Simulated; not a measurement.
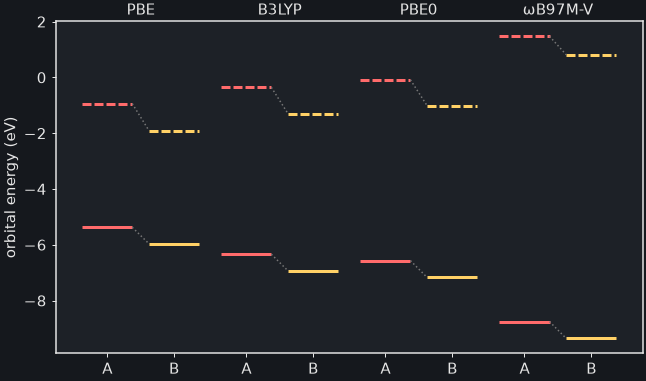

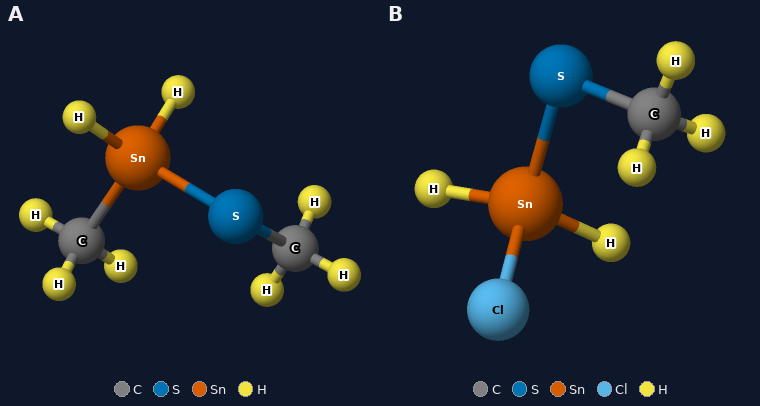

One change: A, C₂H₈SSn (SMILES C[S][SnH2][CH3]), becomes B, CH₅ClSSn (SMILES C[S][SnH2][Cl]). CH₃ on Sn is replaced by Cl. HOMO (solid) and LUMO (dashed) computed in def2-TZVPP at PBE0-D4/def2-TZVP geometries, both minima by their frequencies, gas phase. Empty levels above zero depend strongly on the basis.

Q: What does the change do to HOMO and LUMO?

A: PBE: the HOMO falls by 0.59 eV, the LUMO falls by 0.97 eV, and the separation goes from 4.43 to 4.05 eV. B3LYP: the HOMO falls by 0.60 eV, the LUMO falls by 0.95 eV, and the separation goes from 5.98 to 5.63 eV. PBE0: the HOMO falls by 0.60 eV, the LUMO falls by 0.93 eV, and the separation goes from 6.48 to 6.16 eV. ωB97M-V: the HOMO falls by 0.60 eV, the LUMO falls by 0.66 eV, and the separation goes from 10.23 to 10.17 eV.

Q: Do the functionals agree on the effect?

A: They agree on the direction for both levels; the HOMO shift lies between −0.60 and −0.59 eV and the LUMO shift between −0.97 and −0.66 eV, while the separations themselves differ by up to 6.1 eV between functionals.

Known limits of this run: core potentials past krypton; spin-orbit coupling is left out, and with Sn it can shift these values; one conformer of each flexible molecule.
